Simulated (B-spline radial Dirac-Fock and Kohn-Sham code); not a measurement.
Neutral californium. Method: Dirac partial waves in the static Dirac–Fock field with Furness–McCarthy exchange, no polarisation or absorption (computed with a B-spline radial atomic code).

Before looking at the plot, say what to expect. Its caption: Differential cross section for elastic electron scattering against angle at 86.8 eV, computed at the marked angles.

At 86.8 eV the cross section is 150 bohr²/sr at 5°, 0.25 at 90° and 6.5 at 175°, with minima near 35°, 70°, 100° and 145°; the integral is 36.0 bohr². The model is rough under about 200 eV.

The computed plot:

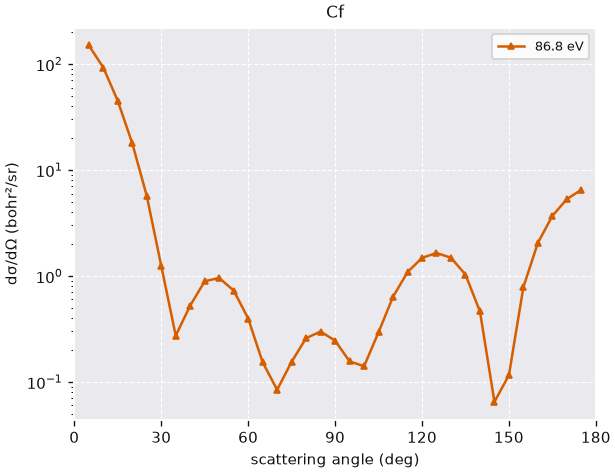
